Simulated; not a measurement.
# Ionisation energy of six layers of honeycomb AlN

Six layers of honeycomb AlN between vacuum on both sides (PBE-D3(BJ), 18 × 18 k-points in the plane). The curve is the electrostatic potential energy of an electron, averaged over planes parallel to the surface; zero is the valence edge.

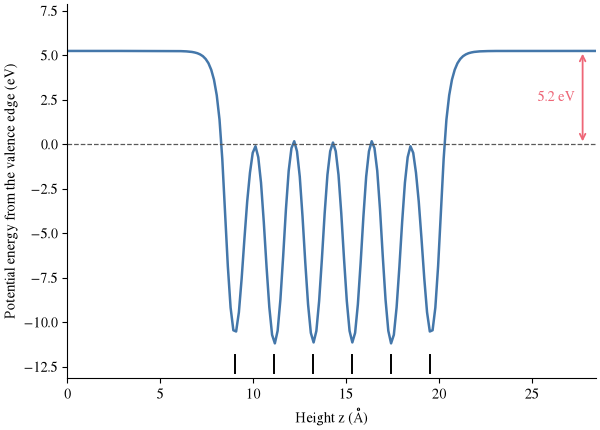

Away from the layers the potential is flat, and its height above the valence edge is the ionisation energy: 5.2 eV on both faces. The ticks at the foot mark the six atomic layers, 10.5 Å from the first to the last. Near the atoms the curve depends on how their cores are smoothed; only its flat parts count here. PBE puts the valence edge too high as a rule, so measured ionisation energies tend to be larger. The sheet is a model: the run doesn't tell whether it can be made.

Values given without a source come from calculations.

Measured cost: 35 s on 2 threads of Arm Neoverse V2, shared host (SCF, bands and DOS, PBE-D3(BJ), AlN, 12 atoms, k-mesh 18×18×1, cutoff 420 eV).
